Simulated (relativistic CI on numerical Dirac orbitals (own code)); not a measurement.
## Run report: Ru⁵⁺, relativistic CI calculation

System: Ru⁵⁺.
Method: Dirac-Coulomb-Breit CI, KLI orbitals optimised for each configuration, model QED (radiative potential, 1s self-energy scaled to tabulated hydrogen-like ionisation energies), Kramers-Heisenberg scattering through one core-hole configuration in a parametric crystal field (relativistic CI on numerical Dirac orbitals, in-house).

## Input
```
atom Ru  Z=44  charge=5  electrons=39
nucleus A=102  rms_radius_fm=4.4809
hamiltonian dirac-coulomb  breit=on  qed=on  c_scale=1
orbitals kli  potential=per-configuration
slater_scale 1
correlation none
mixing on
configurations
  [Kr] 4d3
  [He] 2s2 2p5 3s2 3p6 3d10 4s2 4p6 4d4
end
rixs L2,3 T=300 core_hole_width=1.6
crystal_field Oh 10Dq=51350
```

Hardware: 1 CPU thread, shared host.

The run was one of a batch that the task file lists, launched with:
```bash
python <driver script> task.json out
```

The program writes its results to a structured record and prints no log; tables and figures of this report are taken from that record.

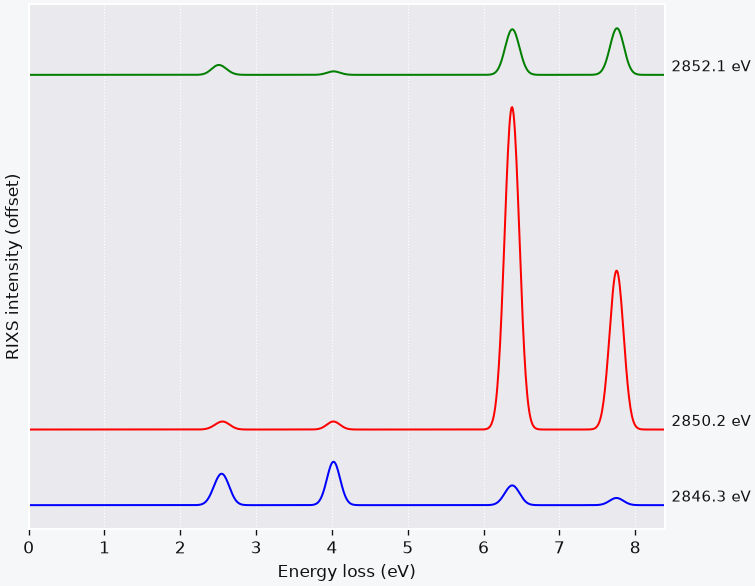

*Resonant inelastic X-ray scattering at the L₂,₃ edge of Ru VI (Ru⁵⁺), [Kr] 4d³, in a field of Oh symmetry with 10Dq = 51,350 cm⁻¹, for three incident energies; the elastic line is left out and the lowest final levels are broadened by a Gaussian of 0.2 eV. Computed by the Kramers–Heisenberg formula on Dirac–Coulomb–Breit multiplets, Slater integrals scaled by 1, 300 K, core-hole width 1.6 eV, all polarisations summed.*

At 2846.3 eV the curve peaks at 2.5, 4.0, 6.4 and 7.7 eV; among the strongest single levels are 4.00 eV (Γ₈, S = 0.5, 17 %), 4.04 eV (Γ₇, S = 0.5, 13 %) and 2.55 eV (Γ₈, S = 0.5, 9 %). At 2850.2 eV the curve peaks at 6.4 and 7.8 eV; among the strongest single levels are 6.35 eV (Γ₈, S = 1.5, 100 %), 6.42 eV (Γ₈, S = 1.5, 72 %) and 6.31 eV (Γ₇, S = 1.5, 41 %). At 2852.1 eV the curve peaks at 2.5, 4.0, 6.4 and 7.8 eV; among the strongest single levels are 6.35 eV (Γ₈, S = 1.5, 18 %), 7.76 eV (Γ₈, S = 1.5, 13 %) and 7.79 eV (Γ₈, S = 1.5, 9 %). Percentages refer to the strongest inelastic level of all.

## Summary

```
quantity      value
 outcome  converged
CPU time      1.5 s
```

## Notes

To bear in mind: free-ion energies: absolute edge positions are off by a few eV from solids; atomic spin-orbit and Slater integrals without covalency.
